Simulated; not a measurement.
# Work function of Na/Mo(100)

A slab of Na/Mo(100) between vacuum on both sides (PBE, 6 × 6 k-points in the plane). The curve is the electrostatic potential energy of an electron, averaged over planes parallel to the surface; zero is the Fermi level.

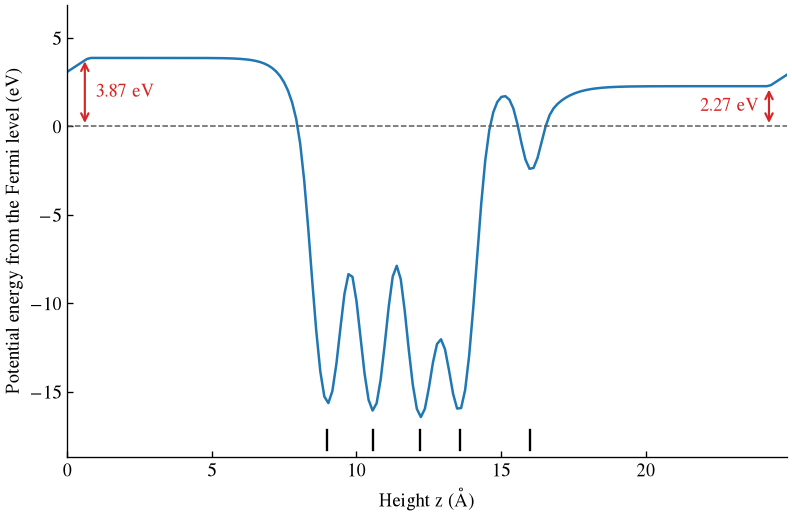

Away from the slab the potential is flat, and its height above the Fermi level is the work function: 2.27 eV on the upper face and 3.87 eV on the lower one. The difference of 1.60 eV is the step that the slab's dipole makes between its two sides. The kink at the cell's edge is the counter-step of the dipole correction. The ticks at the foot mark the five atomic layers, the adsorbate among them, 7.0 Å from the first to the last. There is one Na atom to 19.8 Å² of surface. Na sits on the upper face alone, in hollows; whether it would rather sit elsewhere isn't told here. The lower face is bare. Near the atoms the curve depends on how their cores are smoothed; only its flat parts count here. With so few layers the work function can still change by about a tenth of an eV as the slab grows.

Values given without a source come from calculations.

The run (relaxation of atoms and DOS, PBE, NaMo8, 18 atoms, k-mesh 6×6×1, cutoff 420 eV) took 2.4 min on 4 threads of Arm Neoverse V1, shared host.
